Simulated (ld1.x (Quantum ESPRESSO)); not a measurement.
**Pseudopotential generation for zirconium: PAW, PBE**

Task: generate the file, and judge it by its errors in other configurations, its logarithmic derivatives, its ghosts and its cutoff.

The numbers are computed with ld1.x (Quantum ESPRESSO) 7.5 (PBE, scalar-relativistic, spin-unpolarised reference atom).

## Step 1: The atom and the settings

The settings as typed:

- element: zirconium (Zr, Z = 40)
- type: PAW
- frozen core: [Ar] 3d10
- valence charge: 12
- reference configuration: 4s2 4p6 4d2 5s2 5p0
- partial waves: 4s (bound): rcut 1.85, rcutus 2.00 bohr; 5s (bound): rcut 1.85, rcutus 2.00 bohr; 4p (bound): rcut 2.05, rcutus 2.50 bohr; 5p (bound, empty): rcut 2.05, rcutus 2.50 bohr; 4d (bound): rcut 1.85, rcutus 2.05 bohr; 4d channel at 0.4 Ry: rcut 1.85, rcutus 2.05 bohr
- local potential: all-electron potential smoothed inside 1.90 bohr (lloc = -1)
- core correction: a·sin(br)/r model core inside 1.85 bohr
- augmentation charge: BESSEL, radius 1.45 bohr

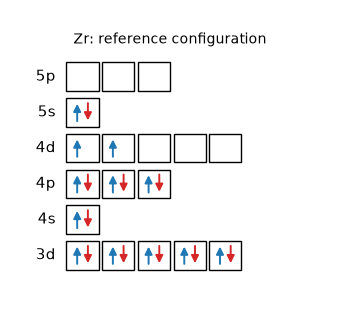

The outer shells as boxes. The arrows follow Hund's rule for the drawing; the calculation itself is spin-unpolarised.

The nodes and maxima of the atom's own shells, from an earlier all-electron run, set the scale for the radii.

All-electron outer shells of the reference configuration (PBE, scalar-relativistic, ld1.x):

```tsv
shell	level (eV)	outermost node (bohr)	outermost maximum (bohr)
3p	-317.66	0.18	0.40
3d	-174.71	–	0.35
4s	-54.50	0.55	1.08
4p	-32.46	0.56	1.17
5s	-4.44	1.47	3.15
4d	-3.60	0.58	1.59
5p	-1.47	1.70	4.15
```

## Step 2: Generating the potential

Zr.in reads:

```
 &input
   title='Zr', zed=40., rel=1, dft='PBE', iswitch=3,
   config='[Kr] 4d2 5s2 5p0',
   nld=3, rlderiv=2.70, eminld=-6.0, emaxld=5.0, deld=0.02
 /
 &inputp
   pseudotype=3, lpaw=.true., tm=.true., lloc=-1, rcloc=1.90,
   nlcc=.true., rcore=1.85,
   which_augfun='BESSEL', rmatch_augfun=1.45,
   file_pseudopw='Zr.UPF', file_wfcaegen='ae.wfc', file_wfcncgen='nc.wfc', file_beta='beta', file_chi='chi', file_wfcusgen='us.wfc'
 /
6
4S  1  0   2.00   0.00  1.85  2.00  0.0
5S  2  0   2.00   0.00  1.85  2.00  0.0
4P  2  1   6.00   0.00  2.05  2.50  0.0
5P  3  1   0.00   0.00  2.05  2.50  0.0
4D  3  2   2.00   0.00  1.85  2.05  0.0
4D  3  2   0.00   0.40  1.85  2.05  0.0
 &test
   configts(1)='4s2 4p6 4d2 5s2 5p0'
 /
```

Run with:

```sh
ld1.x < Zr.in > Zr.out
```

What the program wrote to Zr.out (without the banner and most projector matrices):

```text
     Program LD1 v.7.5
     --------------------------- All-electron run ----------------------------

     Zr
     scalar relativistic calculation

     atomic number is 40.00
     dft =PBE   lsd =0 sic =0 latt =0  beta=0.20 tr2=1.0E-14
     Exchange-correlation= PBE
                           (   1   4   3   4   0   0   0)
     mesh =1225 r(mesh) = 100.59681 a.u. xmin = -7.00 dx = 0.01250
     1 Ry =  13.60569312 eV, c = 137.03599908

     n l     nl                  e(Ry)          e(Ha)          e(eV)
     1 0     1S 1( 2.00)     -1310.1237      -655.0619    -17825.1411
     2 0     2S 1( 2.00)      -181.5303       -90.7651     -2469.8452
     2 1     2P 1( 6.00)      -161.8775       -80.9388     -2202.4559
     3 0     3S 1( 2.00)       -29.7501       -14.8750      -404.7707
     3 1     3P 1( 6.00)       -23.3474       -11.6737      -317.6579
     4 0     4S 1( 2.00)        -4.0060        -2.0030       -54.5045
     4 1     4P 1( 6.00)        -2.3859        -1.1929       -32.4614
     3 2     3D 1(10.00)       -12.8408        -6.4204      -174.7080
     4 2     4D 1( 2.00)        -0.2645        -0.1323        -3.5989
     5 0     5S 1( 2.00)        -0.3263        -0.1631        -4.4392
     5 1     5P 1( 0.00)        -0.1080        -0.0540        -1.4693

     final scf error:  3.8E-15 reached in  25 iterations

     Etot =   -7197.066779 Ry,   -3598.533389 Ha,  -97921.081979 eV

     Ekin =    7400.180090 Ry,    3700.090045 Ha,  100684.579354 eV
     Encl =  -17329.433663 Ry,   -8664.716831 Ha, -235778.956414 eV
     Eh   =    2959.970718 Ry,    1479.985359 Ha,   40272.453242 eV
     Exc  =    -227.783923 Ry,    -113.891962 Ha,   -3099.158161 eV

     normalization and overlap integrals

     s(1S/1S) =  1.000000  <r> =   0.0371  <r2> =    0.0019  r(max) =   0.0241
     s(2S/2S) =  1.000000  <r> =   0.1626  <r2> =    0.0312  r(max) =   0.1368
     s(2P/2P) =  1.000000  <r> =   0.1417  <r2> =    0.0245  r(max) =   0.1093
     s(3S/3S) =  1.000000  <r> =   0.4585  <r2> =    0.2410  r(max) =   0.4060
     s(3P/3P) =  1.000000  <r> =   0.4621  <r2> =    0.2489  r(max) =   0.4010
     s(4S/4S) =  1.000000  <r> =   1.2129  <r2> =    1.6687  r(max) =   1.0764
     s(4P/4P) =  1.000000  <r> =   1.3687  <r2> =    2.1516  r(max) =   1.1748
     s(3D/3D) =  1.000000  <r> =   0.4525  <r2> =    0.2477  r(max) =   0.3495
     s(4D/4D) =  1.000000  <r> =   2.2977  <r2> =    6.6283  r(max) =   1.5859
     s(5S/5S) =  1.000000  <r> =   3.7281  <r2> =   15.8828  r(max) =   3.1538
     s(5P/5P) =  1.000000  <r> =   5.1644  <r2> =   31.0604  r(max) =   4.1521

     ------------------------ End of All-electron run ------------------------

     --------------------- Generating PAW atomic setup --------------------

      Generating local potential from pseudized AE potential:
      Matching radius rcloc =   1.9000

      Local pseudo, rcloc= 1.889 Estimated cut-off energy=     7.00 Ry

      Computing core charge for nlcc:

       r > 1.87 : true rho core
       r < 1.87 : rho core = a sin(br)/r    a=   0.01  b=   1.57

      Integrated core pseudo-charge :   0.01
      Wfc-us  4S rcutus= 1.986  Estimated cut-off energy=    13.95 Ry
      Wfc-us  5S rcutus= 1.986  Estimated cut-off energy=    28.28 Ry
      Wfc-us  4P rcutus= 2.487  Estimated cut-off energy=    14.06 Ry
      Wfc-us  5P rcutus= 2.487  Estimated cut-off energy=    26.46 Ry
      Wfc-us  4D rcutus= 2.036  Estimated cut-off energy=    27.31 Ry
      Wfc-us  4D rcutus= 2.036  Estimated cut-off energy=    29.61 Ry

     Required augmentation: BESSEL   radius:    1.450000
     Suggested rho cutoff for augmentation:  47.03 Ry

     Estimated PAW energy = -306.677748 Ryd

     The PAW screened D coefficients
     5.00191     2.76216     0.00000     0.00000     0.00000     0.00000
     2.76216     1.23361     0.00000     0.00000     0.00000     0.00000
     0.00000     0.00000    -0.91953     0.71902     0.00000     0.00000
     0.00000     0.00000     0.71902     0.37120     0.00000     0.00000
     0.00000     0.00000     0.00000     0.00000    -0.10616    -0.07740
     0.00000     0.00000     0.00000     0.00000    -0.07740    -0.05181

     The PAW descreened D coefficients (US)
     1.31106    -0.00657     0.00000     0.00000     0.00000     0.00000
    -0.00657    -0.35635     0.00000     0.00000     0.00000     0.00000
     0.00000     0.00000     4.19822    -1.18275     0.00000     0.00000
     0.00000     0.00000    -1.18275    -2.00695     0.00000     0.00000
     0.00000     0.00000     0.00000     0.00000     0.48098     0.44327
     0.00000     0.00000     0.00000     0.00000     0.44327     0.40267

     ------------------- End of pseudopotential generation -------------------

     [... the all-electron block is printed once more ...]


     Computing logarithmic derivative in   2.69767
     Computing logarithmic derivative in   2.69767
     Computing the partial wave expansion
     R is outside the sphere for l=    0 j= 0.00
     R is outside the sphere for l=    0 j= 0.00
     R is outside the sphere for l=    1 j= 0.00
     R is outside the sphere for l=    1 j= 0.00
     R is outside the sphere for l=    2 j= 0.00
     R is outside the sphere for l=    2 j= 0.00

     ---------------------- Testing the pseudopotential ----------------------

     Zr
     scalar relativistic calculation

     atomic number is 40.00   valence charge is 12.00
     dft = SLA  PW   PBX  PBC   lsd =0 sic =0 latt =0  beta=0.20 tr2=1.0E-14
     mesh =1225 r(mesh) = 100.59681 xmin = -7.00 dx = 0.01250

     n l     nl             e AE (Ry)        e PS (Ry)    De AE-PS (Ry)
     1 0     4S   1( 2.00)       -4.00601       -4.00597       -0.00004
     2 1     4P   1( 6.00)       -2.38587       -2.38584       -0.00003
     3 2     4D   1( 2.00)       -0.26451       -0.26450       -0.00001
     2 0     5S   1( 2.00)       -0.32628       -0.32627       -0.00001
     3 1     5P   1( 0.00)       -0.10799       -0.10799       -0.00000

     eps = 1.9E-15  iter = 10

     Etot =   -7197.066779 Ry,   -3598.533389 Ha,  -97921.081979 eV
     Etotps =  -306.677742 Ry,    -153.338871 Ha,   -4172.563243 eV

     Ekin =     136.689057 Ry,      68.344529 Ha,    1859.749366 eV
     Encl =    -289.450764 Ry,    -144.725382 Ha,   -3938.178264 eV
     Ehrt =      73.867998 Ry,      36.933999 Ha,    1005.025318 eV
     Ecxc =    -227.784034 Ry,    -113.892017 Ha,   -3099.159663 eV
     (Ecc =      -0.002162 Ry,      -0.001081 Ha,      -0.029411 eV)

     ---------------------- End of pseudopotential test ----------------------
```

It took 1.1 s on 1 thread of Neoverse-V1, shared host. This counts the later configuration tests of the new file too.

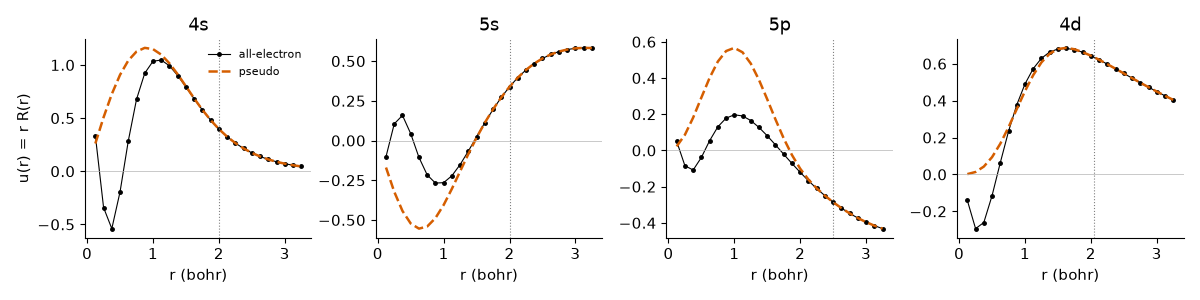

Bound waves of the atom and their pseudo partners (4s, 5s, 5p, 4d), with the matching radii dotted. The curves join 26 sampled radii, too few to resolve the innermost nodes.

## Step 3: Testing the new file in other configurations

Zr.test.in reads:

```
 &input
   title='Zr', zed=40., rel=1, dft='PBE', iswitch=2,
   config='[Kr] 4d2 5s2 5p0'
 /
 &test
   file_pseudo='Zr.UPF', nconf=8,
   configts(1)='4s2 4p6 4d2 5s2 5p0',
   configts(2)='4s2 4p6 4d2 5s1 5p0',
   configts(3)='4s2 4p6 4d2 5s0 5p0',
   configts(4)='4s2 4p6 4d1 5s0 5p0',
   configts(5)='4s2 4p6 4d3 5s0 5p0',
   configts(6)='4s2 4p6 4d3 5s1 5p0',
   configts(7)='4s2 4p6 4d2 5s1 5p1',
   configts(8)='4s2 4p5 4d2 5s2 5p0'
 /
```

Run with:

```sh
ld1.x < Zr.test.in > Zr.test.out
```

Zr.test.out, the pseudopotential blocks:

```text
     ---------------------- Testing the pseudopotential ----------------------

     Zr
     scalar relativistic calculation

     atomic number is 40.00   valence charge is 12.00
     dft =SLA  PW   PBX  PBC   lsd =0 sic =0 latt =0  beta=0.20 tr2=1.0E-14
     mesh =1225 r(mesh) = 100.59681 xmin = -7.00 dx = 0.01250

     n l     nl             e AE (Ry)        e PS (Ry)    De AE-PS (Ry)
     1 0     4S   1( 2.00)       -4.00601       -4.00597       -0.00004
     2 1     4P   1( 6.00)       -2.38587       -2.38584       -0.00003
     3 2     4D   1( 2.00)       -0.26451       -0.26450       -0.00001
     2 0     5S   1( 2.00)       -0.32628       -0.32627       -0.00001
     3 1     5P   1( 0.00)       -0.10799       -0.10799       -0.00000

     eps = 1.9E-15  iter = 10

     Etot =   -7197.066779 Ry,   -3598.533389 Ha,  -97921.081979 eV
     Etotps =  -306.677742 Ry,    -153.338871 Ha,   -4172.563243 eV

     Ekin =     136.689057 Ry,      68.344529 Ha,    1859.749366 eV
     Encl =    -289.450764 Ry,    -144.725382 Ha,   -3938.178264 eV
     Ehrt =      73.867998 Ry,      36.933999 Ha,    1005.025318 eV
     Ecxc =    -227.784034 Ry,    -113.892017 Ha,   -3099.159663 eV
     (Ecc =      -0.002162 Ry,      -0.001081 Ha,      -0.029411 eV)

     ---------------------- End of pseudopotential test ----------------------
```

7 tests gave no usable energy difference (4s2 4p6 4d2 5s1 5p0; 4s2 4p6 4d2 5s0 5p0; 4s2 4p6 4d1 5s0 5p0; 4s2 4p6 4d3 5s0 5p0; others); the test run stopped with "negative norm?".

## Step 4: Scattering by logarithmic derivatives

Taken from the files of the generation run. The phase is arctan(r·u′/u) with u = r·R, unwrapped, with energies in Ry. A pole is an energy at which the radial function vanishes at the test radius. The pseudo phase is shifted by a multiple of π to meet the all-electron one at the reference energy. Levels narrower than the energy grid can be missing from the poles. Left out: p, where the overlap operator is not positive , so their phases aren't trusted. The last column is the largest difference on the grid between −1 and +1 Ry.

```tsv
channel	radius (bohr)	reference (Ry)	poles AE	poles PS	window around the reference with phases within 0.05 rad (Ry)	largest difference near zero (rad)
s	2.70	-0.33	-3.95, 2.84	-3.95, 2.86	the whole range	0.001
d	2.70	-0.26	0.38	0.38	below 2.8	0.000
```

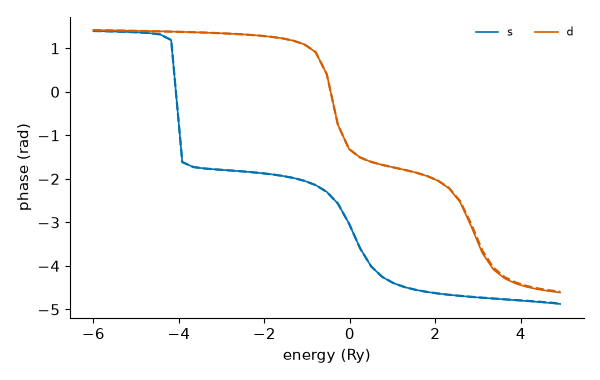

Phases by channel: all-electron solid, pseudo dashed.

## Step 5: Cutoff and ghost test in a Bessel basis

A separate test, outside the generator: the pseudo-atom's Hamiltonian at the reference potential is diagonalised in spherical Bessel functions j_l(qr) that vanish at 20 bohr, with q² up to the cutoff.

No cutoffs are read. The overlap operator is not positive in p (lowest eigenvalue -0.609), so the test is not defined there. The ghost test is not conclusive.

## Step 6: What came out

```
                                                quantity                        value
                                                 cutoffs               not determined
                                            bound ghosts               not determined
                                     configuration tests  no usable energy difference
largest phase difference near zero energy, channels read                    0.001 rad
         lowest eigenvalue of the overlap (Bessel basis)                   -0.609 (p)
```

In words: The overlap operator is not positive definite in p, so a plane-wave run would break down once the basis is large enough. The test run broke off, so later configurations gave nothing; no test gave an energy difference. No cutoffs are read. Ghosts could not be judged. Near zero energy the phases of the channels with partial waves that could be evaluated agree within 0.001 rad.
